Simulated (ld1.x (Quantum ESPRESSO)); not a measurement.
# La, TM: a sweep of the radius of the model core

One potential is built and tested. Then the radius of the model core is changed, to learn what it costs or gains.

The numbers are computed with ld1.x (Quantum ESPRESSO) 7.5 (PBEsol, scalar-relativistic, spin-unpolarised reference atom).

1 further run of the same task is left out (it didn't finish).

## 1. Settings

Typed settings, in words:

| Quantity | Value |
| --- | --- |
| element | lanthanum (La, Z = 57) |
| type | norm-conserving Troullier–Martins (Kleinman–Bylander form) |
| frozen core | [Kr] 4d10 |
| valence charge | 11 |
| reference configuration | 4f0 5s2 5p6 5d1 6s2 6p0 |
| partial waves | 5s (bound): rc 2.05 bohr; 5d (bound): rc 2.95 bohr; 4f (bound, empty): rc 0.85 bohr; 5p (bound): rc 2.10 bohr |
| occupied shells without a wave | 6s |
| local potential | the p channel |
| core correction | Bessel-smoothed model core inside 0.70 bohr |

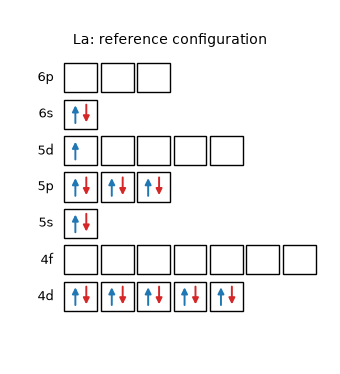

The outer shells as boxes. The arrows follow Hund's rule for the drawing; the calculation itself is spin-unpolarised.

An earlier all-electron run gives the scale for the radii.

All-electron outer shells of the reference configuration (PBEsol, scalar-relativistic, ld1.x):

```
shell  level (eV)  outermost node (bohr)  outermost maximum (bohr)
   4p     -199.76                   0.34                      0.63
   4d     -103.77                   0.32                      0.68
   5s      -38.95                   0.77                      1.41
   5p      -22.40                   0.83                      1.58
   4f       -4.39                      –                      0.75
   6s       -3.70                   1.86                      3.79
   5d       -3.10                   0.95                      2.21
   6p       -1.34                   2.21                      4.93
```

## 2. Generation of the first potential

La.in reads:

```
 &input
   title='La', zed=57., rel=1, dft='PBESOL', iswitch=3,
   config='[Xe] 4f0 5d1 6s2 6p0',
   nld=4, rlderiv=3.20, eminld=-5.0, emaxld=5.0, deld=0.02
 /
 &inputp
   pseudotype=2, tm=.true., lloc=1,
   nlcc=.true., new_core_ps=.true., rcore=0.70,
   file_pseudopw='La.UPF', file_wfcaegen='ae.wfc', file_wfcncgen='nc.wfc', file_beta='beta', file_chi='chi'
 /
4
5S  1  0   2.00   0.00  2.05  2.05  0.0
5D  3  2   1.00   0.00  2.95  2.95  0.0
4F  4  3   0.00   0.00  0.85  0.85  0.0
5P  2  1   6.00   0.00  2.10  2.10  0.0
 &test
   configts(1)='4f0 5s2 5p6 5d1 6s2 6p0'
 /
```

Started as:

```sh
$ ld1.x < La.in > La.out
```

What the program wrote to La.out (without the banner and most projector matrices):

```text
     Program LD1 v.7.5
     --------------------------- All-electron run ----------------------------

     La
     scalar relativistic calculation

     atomic number is 57.00
     dft =PBESOL   lsd =0 sic =0 latt =0  beta=0.20 tr2=1.0E-14
     Exchange-correlation= PBESOL
                           (   1   4  10   8   0   0   0)
     mesh =1253 r(mesh) = 100.17801 a.u. xmin = -7.00 dx = 0.01250
     1 Ry =  13.60569312 eV, c = 137.03599908

     n l     nl                  e(Ry)          e(Ha)          e(eV)
     1 0     1S 1( 2.00)     -2846.9423     -1423.4712    -38734.6234
     2 0     2S 1( 2.00)      -453.2279      -226.6139     -6166.4793
     2 1     2P 1( 6.00)      -406.2622      -203.1311     -5527.4788
     3 0     3S 1( 2.00)       -96.9247       -48.4623     -1318.7272
     3 1     3P 1( 6.00)       -81.9297       -40.9648     -1114.7100
     4 0     4S 1( 2.00)       -19.5594        -9.7797      -266.1198
     4 1     4P 1( 6.00)       -14.6824        -7.3412      -199.7636
     3 2     3D 1(10.00)       -60.3741       -30.1871      -821.4321
     5 0     5S 1( 2.00)        -2.8626        -1.4313       -38.9478
     5 1     5P 1( 6.00)        -1.6463        -0.8232       -22.3991
     4 2     4D 1(10.00)        -7.6270        -3.8135      -103.7703
     4 3     4F 1( 0.00)        -0.3226        -0.1613        -4.3886
     5 2     5D 1( 1.00)        -0.2280        -0.1140        -3.1025
     6 0     6S 1( 2.00)        -0.2723        -0.1362        -3.7049
     6 1     6P 1( 0.00)        -0.0984        -0.0492        -1.3385

     final scf error:  5.7E-15 reached in  24 iterations

     Etot =  -16980.012292 Ry,   -8490.006146 Ha, -231024.836475 eV

     Ekin =   17960.356227 Ry,    8980.178114 Ha,  244363.095209 eV
     Encl =  -41099.905575 Ry,  -20549.952787 Ha, -559192.702637 eV
     Eh   =    6559.110629 Ry,    3279.555315 Ha,   89241.246379 eV
     Exc  =    -399.573574 Ry,    -199.786787 Ha,   -5436.475427 eV

     normalization and overlap integrals

     s(1S/1S) =  1.000000  <r> =   0.0251  <r2> =    0.0009  r(max) =   0.0161
     s(2S/2S) =  1.000000  <r> =   0.1075  <r2> =    0.0136  r(max) =   0.0914
     s(2P/2P) =  1.000000  <r> =   0.0943  <r2> =    0.0108  r(max) =   0.0729
     s(3S/3S) =  1.000000  <r> =   0.2853  <r2> =    0.0930  r(max) =   0.2610
     s(3P/3P) =  1.000000  <r> =   0.2833  <r2> =    0.0930  r(max) =   0.2546
     s(4S/4S) =  1.000000  <r> =   0.6544  <r2> =    0.4830  r(max) =   0.6108
     s(4P/4P) =  1.000000  <r> =   0.6933  <r2> =    0.5464  r(max) =   0.6341
     s(3D/3D) =  1.000000  <r> =   0.2600  <r2> =    0.0798  r(max) =   0.2111
     s(5S/5S) =  1.000000  <r> =   1.5559  <r2> =    2.7192  r(max) =   1.4112
     s(5P/5P) =  1.000000  <r> =   1.8038  <r2> =    3.6879  r(max) =   1.5792
     s(4D/4D) =  1.000000  <r> =   0.7679  <r2> =    0.6838  r(max) =   0.6750
     s(4F/4F) =  1.000000  <r> =   1.1800  <r2> =    1.8728  r(max) =   0.7460
     s(5D/5D) =  1.000000  <r> =   2.9998  <r2> =   10.8431  r(max) =   2.2132
     s(6S/6S) =  1.000000  <r> =   4.3979  <r2> =   21.8586  r(max) =   3.7884
     s(6P/6P) =  1.000000  <r> =   5.9146  <r2> =   40.0652  r(max) =   4.9256

     ------------------------ End of All-electron run ------------------------

     --------------------- Generating NC pseudopotential ---------------------

      Generating local pot.: lloc=1, matching radius rcloc =   2.1000

      Computing core charge for nlcc:

       r > 0.70 : true rho core
      Core charge pseudized with two Bessel functions
      Integrated core pseudo-charge :  24.91

      Wfc   5S  rcut= 2.028  Using Troullier-Martins method

      Wfc   5D  rcut= 2.950  Using Troullier-Martins method

      Wfc   4F  rcut= 0.845  Using Troullier-Martins method

     ------------------- End of pseudopotential generation -------------------

     [... the all-electron block is printed once more ...]


     Computing logarithmic derivative in   3.20022

       Warning: n=3, l=1 expected 1 nodes, found 0
       Setting wfc to zero for this iteration
       (This warning will only be printed once per wavefunction)

     Computing logarithmic derivative in   3.20022
     Computing the partial wave expansion
     R is outside the sphere for l=    0 j= 0.00
       no projector for channel:   1
     R is outside the sphere for l=    2 j= 0.00
     R is outside the sphere for l=    3 j= 0.00

     ---------------------- Testing the pseudopotential ----------------------

     La
     scalar relativistic calculation

     atomic number is 57.00   valence charge is 11.00
     dft =PBESOL   lsd =0 sic =0 latt =0  beta=0.20 tr2=1.0E-14
     mesh =1253 r(mesh) = 100.17801 xmin = -7.00 dx = 0.01250

     n l     nl             e AE (Ry)        e PS (Ry)    De AE-PS (Ry)
     4 3     4F   1( 0.00)       -0.32255       -0.32205       -0.00050
     1 0     5S   1( 2.00)       -2.86261       -2.86261        0.00000
     2 1     5P   1( 6.00)       -1.64630       -1.64631        0.00001
     3 2     5D   1( 1.00)       -0.22803       -0.22803        0.00000
     2 0     6S   1( 2.00)       -0.27231       -0.32000        0.04770  !
     3 1     6P   1( 0.00)       -0.09838       -0.09838        0.00000

     eps = 2.5E-16  iter = 17

     Etot =  -16980.012292 Ry,   -8490.006146 Ha, -231024.836475 eV
     Etotps =  -130.245478 Ry,     -65.122739 Ha,   -1772.079998 eV

     Ekin =      15.303432 Ry,       7.651716 Ha,     208.213800 eV
     Encl =    -119.525163 Ry,     -59.762581 Ha,   -1626.222682 eV
     Ehrt =      50.436329 Ry,      25.218165 Ha,     686.221220 eV
     Ecxc =     -76.265928 Ry,     -38.132964 Ha,   -1037.650809 eV
     (Ecc =     -65.206433 Ry,     -32.603217 Ha,    -887.178722 eV)
     Epseu=      -0.194149 Ry,      -0.097074 Ha,      -2.641526 eV

     ---------------------- End of pseudopotential test ----------------------
```

Run time: 2.1 s. Hardware: 1 thread, shared host. (Generation and the later configuration tests together.)

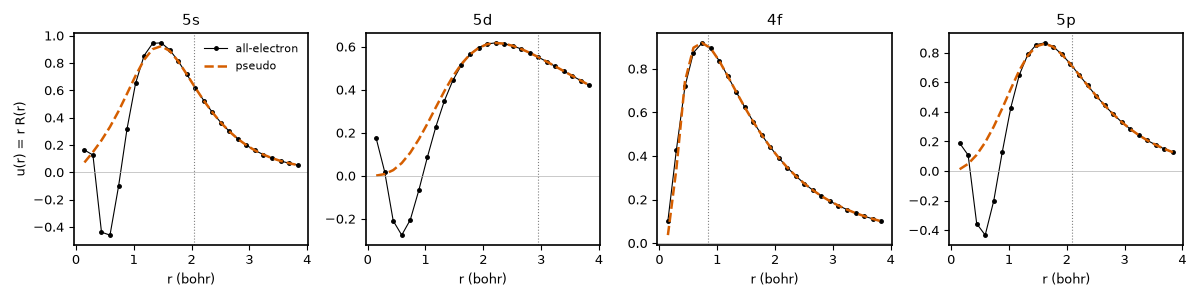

All-electron and pseudo partial waves (5s, 5d, 4f, 5p), with the matching radii dotted. The curves join 26 sampled radii, too few to resolve the innermost nodes.

## 3. Transferability test

La.test.in reads:

```
 &input
   title='La', zed=57., rel=1, dft='PBESOL', iswitch=2,
   config='[Xe] 4f0 5d1 6s2 6p0'
 /
 &test
   file_pseudo='La.UPF', nconf=8,
   configts(1)='4f0 5s2 5p6 5d1 6s2 6p0',
   configts(2)='4f0 5s2 5p6 5d1 6s1 6p0',
   configts(3)='4f0 5s2 5p6 5d1 6s0 6p0',
   configts(4)='4f0 5s2 5p6 5d0 6s0 6p0',
   configts(5)='4f1 5s2 5p6 5d1 6s0 6p0',
   configts(6)='4f0 5s2 5p6 5d1 6s0 6p2',
   configts(7)='4f0 5s2 5p5 5d1 6s2 6p0',
   configts(8)='4f1 5s2 5p6 5d0 6s1 6p0'
 /
```

Started as:

```sh
$ ld1.x < La.test.in > La.test.out
```

La.test.out, the pseudopotential blocks, each with the warnings that came before it:

```text
     Warning: n=3, l=1 expected 1 nodes, found 0
     ---------------------- Testing the pseudopotential ----------------------

     La
     scalar relativistic calculation

     atomic number is 57.00   valence charge is 11.00
     dft =PBESOL   lsd =0 sic =0 latt =0  beta=0.20 tr2=1.0E-14
     mesh =1253 r(mesh) = 100.17801 xmin = -7.00 dx = 0.01250

     n l     nl             e AE (Ry)        e PS (Ry)    De AE-PS (Ry)
     4 3     4F   1( 0.00)       -0.32255       -0.32205       -0.00050
     1 0     5S   1( 2.00)       -2.86261       -2.86261        0.00000
     2 1     5P   1( 6.00)       -1.64630       -1.64631        0.00001
     3 2     5D   1( 1.00)       -0.22803       -0.22803        0.00000
     2 0     6S   1( 2.00)       -0.27231       -0.32000        0.04770  !
     3 1     6P   1( 0.00)       -0.09838       -0.09838        0.00000

     eps = 5.1E-16  iter = 17

     Etot =  -16980.012292 Ry,   -8490.006146 Ha, -231024.836475 eV
     Etotps =  -130.245478 Ry,     -65.122739 Ha,   -1772.079999 eV

     Ekin =      15.303432 Ry,       7.651716 Ha,     208.213797 eV
     Encl =    -119.525163 Ry,     -59.762581 Ha,   -1626.222682 eV
     Ehrt =      50.436329 Ry,      25.218165 Ha,     686.221220 eV
     Ecxc =     -76.265928 Ry,     -38.132964 Ha,   -1037.650808 eV
     (Ecc =     -65.206433 Ry,     -32.603217 Ha,    -887.178722 eV)
     Epseu=      -0.194149 Ry,      -0.097074 Ha,      -2.641526 eV

     ---------------------- End of pseudopotential test ----------------------

     ---------------------- Testing the pseudopotential ----------------------

     La
     scalar relativistic calculation

     atomic number is 57.00   valence charge is 11.00
     dft =PBESOL   lsd =0 sic =0 latt =0  beta=0.20 tr2=1.0E-14
     mesh =1253 r(mesh) = 100.17801 xmin = -7.00 dx = 0.01250

     n l     nl             e AE (Ry)        e PS (Ry)    De AE-PS (Ry)
     4 3     4F   1( 0.00)       -0.75174       -0.81796        0.06623  !
     1 0     5S   1( 2.00)       -3.29167       -3.34535        0.05368  !
     2 1     5P   1( 6.00)       -2.07391       -2.12237        0.04845  !
     3 2     5D   1( 1.00)       -0.62685       -0.66695        0.04010  !
     2 0     6S   1( 1.00)       -0.61532       -0.72206        0.10674  !
     3 1     6P   1( 0.00)       -0.39569       -0.39569        0.00000

     eps = 4.5E-15  iter = 15

     Etot =  -16979.571367 Ry,   -8489.785684 Ha, -231018.837384 eV
     Etotps =  -129.729424 Ry,     -64.864712 Ha,   -1765.058728 eV
     dEtot_ae =       0.440925 Ry
     dEtot_ps =       0.516054 Ry,   Delta E=      -0.075129 Ry

     Ekin =      15.130967 Ry,       7.565484 Ha,     205.867299 eV
     Encl =    -114.405413 Ry,     -57.202707 Ha,   -1556.564945 eV
     Ehrt =      45.520807 Ry,      22.760403 Ha,     619.342128 eV
     Ecxc =     -75.802280 Ry,     -37.901140 Ha,   -1031.342558 eV
     (Ecc =     -65.206433 Ry,     -32.603217 Ha,    -887.178722 eV)
     Epseu=      -0.173505 Ry,      -0.086752 Ha,      -2.360652 eV

     ---------------------- End of pseudopotential test ----------------------

     ---------------------- Testing the pseudopotential ----------------------

     La
     scalar relativistic calculation

     atomic number is 57.00   valence charge is 11.00
     dft =PBESOL   lsd =0 sic =0 latt =0  beta=0.20 tr2=1.0E-14
     mesh =1253 r(mesh) = 100.17801 xmin = -7.00 dx = 0.01250

     n l     nl             e AE (Ry)        e PS (Ry)    De AE-PS (Ry)
     4 3     4F   1( 0.00)       -1.25042       -1.41624        0.16582  !
     1 0     5S   1( 2.00)       -3.78919       -3.91613        0.12694  !
     2 1     5P   1( 6.00)       -2.56689       -2.67959        0.11270  !
     3 2     5D   1( 1.00)       -1.07754       -1.17181        0.09427  !
     2 0     6S   1( 0.00)       -0.98395       -1.18046        0.19650  !
     3 1     6P   1( 0.00)       -0.71909       -0.71909        0.00000

     eps = 5.0E-15  iter = 12

     Etot =  -16978.774095 Ry,   -8489.387047 Ha, -231007.989938 eV
     Etotps =  -128.782754 Ry,     -64.391377 Ha,   -1752.178632 eV
     dEtot_ae =       1.238198 Ry
     dEtot_ps =       1.462724 Ry,   Delta E=      -0.224526 Ry

     Ekin =      14.756271 Ry,       7.378135 Ha,     200.769288 eV
     Encl =    -108.436403 Ry,     -54.218202 Ha,   -1475.352428 eV
     Ehrt =      40.249810 Ry,      20.124905 Ha,     547.626561 eV
     Ecxc =     -75.218397 Ry,     -37.609198 Ha,   -1023.398426 eV
     (Ecc =     -65.206433 Ry,     -32.603217 Ha,    -887.178722 eV)
     Epseu=      -0.134034 Ry,      -0.067017 Ha,      -1.823628 eV

     ---------------------- End of pseudopotential test ----------------------

     ---------------------- Testing the pseudopotential ----------------------

     La
     scalar relativistic calculation

     atomic number is 57.00   valence charge is 11.00
     dft =PBESOL   lsd =0 sic =0 latt =0  beta=0.20 tr2=1.0E-14
     mesh =1253 r(mesh) = 100.17801 xmin = -7.00 dx = 0.01250

     n l     nl             e AE (Ry)        e PS (Ry)    De AE-PS (Ry)
     4 3     4F   1( 0.00)       -2.01115       -2.17485        0.16369  !
     1 0     5S   1( 2.00)       -4.53587       -4.66671        0.13085  !
     2 1     5P   1( 6.00)       -3.29014       -3.40901        0.11887  !
     3 2     5D   1( 0.00)       -1.71322       -1.81868        0.10546  !
     2 0     6S   1( 0.00)       -1.48184       -1.74918        0.26734  !
     3 1     6P   1( 0.00)       -1.15491       -0.41793       -0.73697  !

     eps = 2.1E-15  iter = 10

     Etot =  -16977.384399 Ry,   -8488.692199 Ha, -230989.082163 eV
     Etotps =  -127.292961 Ry,     -63.646481 Ha,   -1731.908971 eV
     dEtot_ae =       2.627893 Ry
     dEtot_ps =       2.952516 Ry,   Delta E=      -0.324623 Ry

     Ekin =      13.396832 Ry,       6.698416 Ha,     182.273188 eV
     Encl =     -99.755404 Ry,     -49.877702 Ha,   -1357.241411 eV
     Ehrt =      33.874149 Ry,      16.937075 Ha,     460.881280 eV
     Ecxc =     -74.559381 Ry,     -37.279690 Ha,   -1014.432054 eV
     (Ecc =     -65.206433 Ry,     -32.603217 Ha,    -887.178722 eV)
     Epseu=      -0.249158 Ry,      -0.124579 Ha,      -3.389973 eV

     ---------------------- End of pseudopotential test ----------------------

     ---------------------- Testing the pseudopotential ----------------------

     La
     scalar relativistic calculation

     atomic number is 57.00   valence charge is 11.00
     dft =PBESOL   lsd =0 sic =0 latt =0  beta=0.20 tr2=1.0E-14
     mesh =1253 r(mesh) = 100.17801 xmin = -7.00 dx = 0.01250

     n l     nl             e AE (Ry)        e PS (Ry)    De AE-PS (Ry)
     4 3     4F   1( 1.00)       -0.26724       -0.35852        0.09128  !
     1 0     5S   1( 2.00)       -2.92137       -3.02276        0.10139  !
     2 1     5P   1( 6.00)       -1.76039       -1.85899        0.09861  !
     3 2     5D   1( 1.00)       -0.44740       -0.52849        0.08110  !
     2 0     6S   1( 0.00)       -0.50722       -0.61569        0.10847  !
     3 1     6P   1( 0.00)       -0.31979       -0.31979        0.00000

     eps = 2.5E-15  iter = 10

     Etot =  -16979.505553 Ry,   -8489.752776 Ha, -231017.941928 eV
     Etotps =  -129.639788 Ry,     -64.819894 Ha,   -1763.839168 eV
     dEtot_ae =       0.506740 Ry
     dEtot_ps =       0.605690 Ry,   Delta E=      -0.098950 Ry

     Ekin =      32.049833 Ry,      16.024917 Ha,     436.060199 eV
     Encl =    -116.988626 Ry,     -58.494313 Ha,   -1591.711343 eV
     Ehrt =      48.201992 Ry,      24.100996 Ha,     655.821506 eV
     Ecxc =     -76.802358 Ry,     -38.401179 Ha,   -1044.949309 eV
     (Ecc =     -65.206433 Ry,     -32.603217 Ha,    -887.178722 eV)
     Epseu=     -16.100629 Ry,      -8.050315 Ha,    -219.060221 eV

     ---------------------- End of pseudopotential test ----------------------

     BEWARE! Errors in PS-KS equations
     Warning: n=1, l=0 expected 0 nodes, found 1
     Warning: n=2, l=1 expected 0 nodes, found 1
     Warning: n=3, l=2 expected 0 nodes, found 1
     ---------------------- Testing the pseudopotential ----------------------

     La
     scalar relativistic calculation

     atomic number is 57.00   valence charge is 11.00
     dft =PBESOL   lsd =0 sic =0 latt =0  beta=0.20 tr2=1.0E-14
     mesh =1253 r(mesh) = 100.17801 xmin = -7.00 dx = 0.01250

     n l     nl             e AE (Ry)        e PS (Ry)    De AE-PS (Ry)
     4 3     4F   1( 0.00)       -0.48022       -0.48022        0.00000
     1 0     5S   1( 2.00)       -3.02123       -3.91613        0.89490  !
     2 1     5P   1( 6.00)       -1.80170       -2.67959        0.87789  !
     3 2     5D   1( 1.00)       -0.34984       -1.17181        0.82198  !
     2 0     6S   1( 0.00)       -0.35383       -0.29526       -0.05858  !
     3 1     6P   1( 2.00)       -0.16781       -0.05034       -0.11747  !

     eps = 7.1E-15  iter = 35

     Etot =  -16979.652357 Ry,   -8489.826178 Ha, -231019.939303 eV
     Etotps =  -128.883442 Ry,     -64.441721 Ha,   -1753.548566 eV
     dEtot_ae =       0.359936 Ry
     dEtot_ps =       1.362035 Ry,   Delta E=      -1.002100 Ry

     Ekin =      14.655582 Ry,       7.327791 Ha,     199.399346 eV
     Encl =    -108.436402 Ry,     -54.218201 Ha,   -1475.352411 eV
     Ehrt =      40.249809 Ry,      20.124905 Ha,     547.626550 eV
     Ecxc =     -75.218397 Ry,     -37.609198 Ha,   -1023.398423 eV
     (Ecc =     -65.206433 Ry,     -32.603217 Ha,    -887.178722 eV)
     Epseu=      -0.134034 Ry,      -0.067017 Ha,      -1.823628 eV

     ---------------------- End of pseudopotential test ----------------------

     ---------------------- Testing the pseudopotential ----------------------

     La
     scalar relativistic calculation

     atomic number is 57.00   valence charge is 11.00
     dft =PBESOL   lsd =0 sic =0 latt =0  beta=0.20 tr2=1.0E-14
     mesh =1253 r(mesh) = 100.17801 xmin = -7.00 dx = 0.01250

     n l     nl             e AE (Ry)        e PS (Ry)    De AE-PS (Ry)
     4 3     4F   1( 0.00)       -1.09218       -1.03434       -0.05784  !
     1 0     5S   1( 2.00)       -3.59098       -3.56379       -0.02720  !
     2 1     5P   1( 5.00)       -2.34060       -2.32135       -0.01925  !
     3 2     5D   1( 1.00)       -0.80371       -0.79767       -0.00604  !
     2 0     6S   1( 2.00)       -0.71276       -0.80442        0.09166  !
     3 1     6P   1( 0.00)       -0.46148       -0.46148        0.00000

     eps = 8.0E-15  iter = 17

     Etot =  -16978.029163 Ry,   -8489.014582 Ha, -230997.854626 eV
     Etotps =  -128.269404 Ry,     -64.134702 Ha,   -1745.194147 eV
     dEtot_ae =       1.983129 Ry
     dEtot_ps =       1.976074 Ry,   Delta E=       0.007056 Ry

     Ekin =      14.924316 Ry,       7.462158 Ha,     203.055661 eV
     Encl =    -110.952783 Ry,     -55.476391 Ha,   -1509.589511 eV
     Ehrt =      43.587024 Ry,      21.793512 Ha,     593.031670 eV
     Ecxc =     -75.631081 Ry,     -37.815540 Ha,   -1029.013276 eV
     (Ecc =     -65.206433 Ry,     -32.603217 Ha,    -887.178722 eV)
     Epseu=      -0.196880 Ry,      -0.098440 Ha,      -2.678691 eV

     ---------------------- End of pseudopotential test ----------------------

     ---------------------- Testing the pseudopotential ----------------------

     La
     scalar relativistic calculation

     atomic number is 57.00   valence charge is 11.00
     dft =PBESOL   lsd =0 sic =0 latt =0  beta=0.20 tr2=1.0E-14
     mesh =1253 r(mesh) = 100.17801 xmin = -7.00 dx = 0.01250

     n l     nl             e AE (Ry)        e PS (Ry)    De AE-PS (Ry)
     4 3     4F   1( 1.00)       -0.39090       -0.43982        0.04892  !
     1 0     5S   1( 2.00)       -3.05317       -3.12422        0.07105  !
     2 1     5P   1( 6.00)       -1.88332       -1.95680        0.07348  !
     3 2     5D   1( 0.00)       -0.53605       -0.59704        0.06100  !
     2 0     6S   1( 1.00)       -0.57405       -0.66044        0.08639  !
     3 1     6P   1( 0.00)       -0.37265       -0.37265        0.00000

     eps = 3.6E-15  iter = 10

     Etot =  -16979.554666 Ry,   -8489.777333 Ha, -231018.610157 eV
     Etotps =  -129.715462 Ry,     -64.857731 Ha,   -1764.868772 eV
     dEtot_ae =       0.457626 Ry
     dEtot_ps =       0.530015 Ry,   Delta E=      -0.072389 Ry

     Ekin =      31.633017 Ry,      15.816509 Ha,     430.389128 eV
     Encl =    -115.444517 Ry,     -57.722258 Ha,   -1570.702664 eV
     Ehrt =      47.191685 Ry,      23.595842 Ha,     642.075582 eV
     Ecxc =     -76.766470 Ry,     -38.383235 Ha,   -1044.461038 eV
     (Ecc =     -65.206433 Ry,     -32.603217 Ha,    -887.178722 eV)
     Epseu=     -16.329178 Ry,      -8.164589 Ha,    -222.169780 eV

     ---------------------- End of pseudopotential test ----------------------
```

1 test gave no usable energy difference (4f0 5s2 5p6 5d1 6s0 6p2).

The tests as a table, with energies relative to 4f0 5s2 5p6 5d1 6s2 6p0.

```tsv
valence configuration	charge	ΔE all-electron (eV)	error AE − PS (meV)
4f0 5s2 5p6 5d1 6s1 6p0	+1	5.999	-1022
4f0 5s2 5p6 5d1 6s0 6p0	+2	16.847	-3055
4f0 5s2 5p6 5d0 6s0 6p0	+3	35.754	-4417
4f1 5s2 5p6 5d1 6s0 6p0	+1	6.895	-1346
4f0 5s2 5p5 5d1 6s2 6p0	+1	26.982	+96
4f1 5s2 5p6 5d0 6s1 6p0	+1	6.226	-985
```

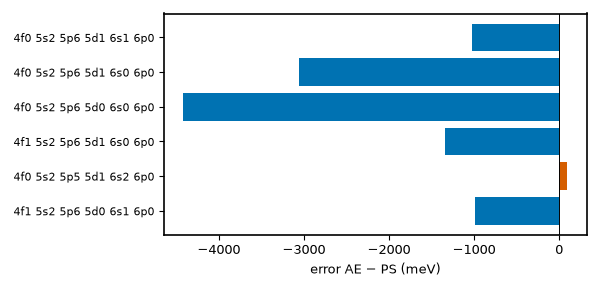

Error of the potential in each test configuration.

(Continued in part 2 of 2.)
